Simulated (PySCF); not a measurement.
# C4H11GaN2: what the fields show

```
atom    x (Å)    y (Å)    z (Å)
   C  -1.0607   2.2484   0.6038
   C  -1.1974   1.4398  -0.2715
   C  -1.2221   0.3695  -1.2605
   N  -0.4878  -0.7954  -0.8022
   C  -1.2203  -1.6145   0.1388
  Ga   1.2906  -0.9415  -1.2551
   N   2.0645   0.6610   0.0252
   H  -1.0085   2.9828   1.3531
   H  -0.7362   0.7381  -2.1780
   H  -2.2680   0.1183  -1.4949
   H  -1.4736  -1.0654   1.0564
   H  -2.1559  -1.9899  -0.2988
   H  -0.5936  -2.4683   0.4075
   H   2.0222  -2.1804  -0.7098
   H   1.6395  -0.2992  -2.6154
   H   2.1781   0.3265   0.9809
   H   2.9209   1.1348  -0.2534
   H   1.2995   1.3417   0.0327
```

Geometry: GFN2-xTB.

Computed with PBE0/def2-SVPD, SCF density, gas phase (PySCF 2.14.0).

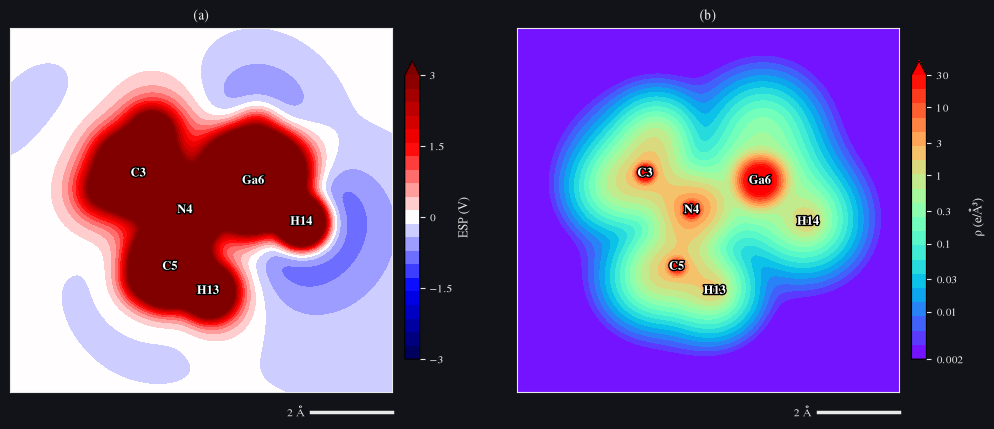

Figure 1. (a) molecular electrostatic potential; (b) electron density on the plane of atoms N4, Ga6 and H14.

**What do the fields say about this system?**

The section cuts through C, N, Ga and H sites. C–N (1.45 Å): ρ is about 1.9 e/Å³ halfway. Ga–N (1.84 Å): ρ is about 0.87 e/Å³ halfway. Ga–H (1.54 Å): the density is about 1 e/Å³ at the midpoint. In this plane, outside the dense part of the molecule, the potential is most negative (−0.8 V) near H14.

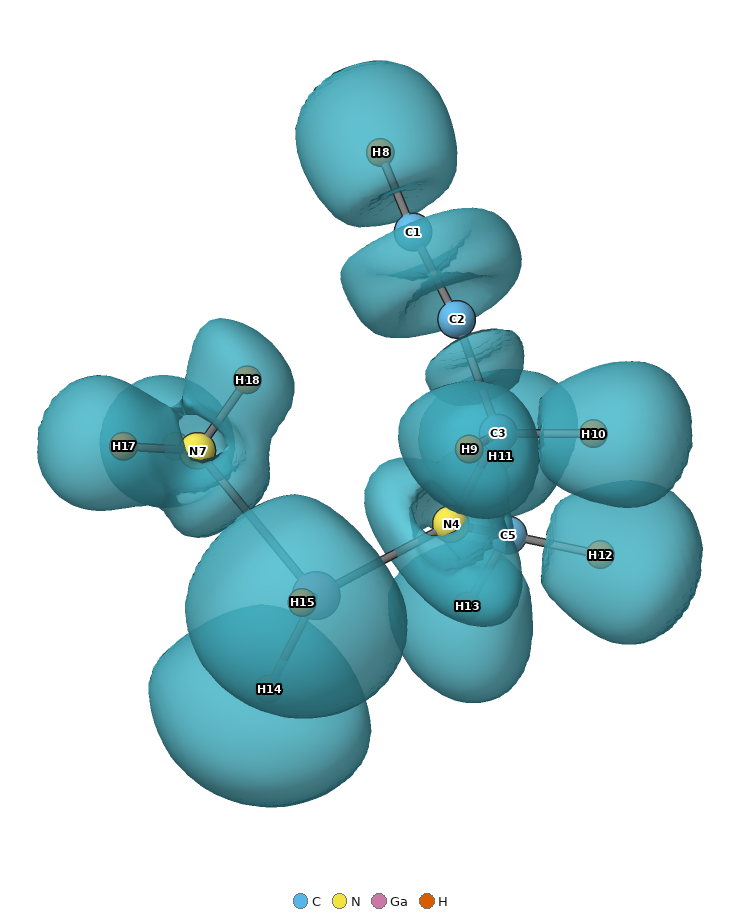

Figure 2. Isosurface of the ELF at 0.75 (cyan), seen at a tilt. Core shells and regions of very low density are left out.

**Where are the electrons localised?**

At this value the surface marks out two regions between bonded C–C atoms (shared pairs), eight regions around hydrogen nuclei, one region on N in which the atom's valence shell and bonds are merged and one joined region spread over several atoms (H, N), in which their bonds and any lone pairs are merged. Along the contacts the grid gives the following. C–C (1.20 Å): the ELF peaks at about 0.80 between the atoms; a multiple bond. C–N (1.45 Å): the ELF peaks at about 0.95 between the atoms (localised, covalent bonding).

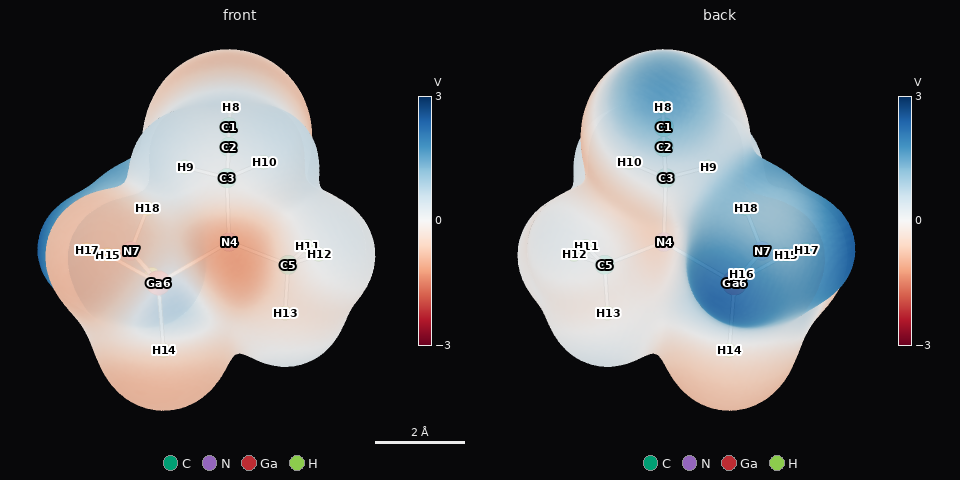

Figure 3. The molecular electrostatic potential painted on the density surface at 0.002 e/bohr³, seen from the front and from behind; red is negative and blue positive.

**Where is the surface potential most negative and most positive?**

The most negative region (about −1.2 V) lies over N4, the most positive (about +2.3 V) over H16 and H17. N4 is a likely acceptor of a hydrogen bond.

The TDDFT PBE0/def2-SVPD run behind this (18 atoms in its input) took 2.7 min (wall time) on one thread (processor not recorded).
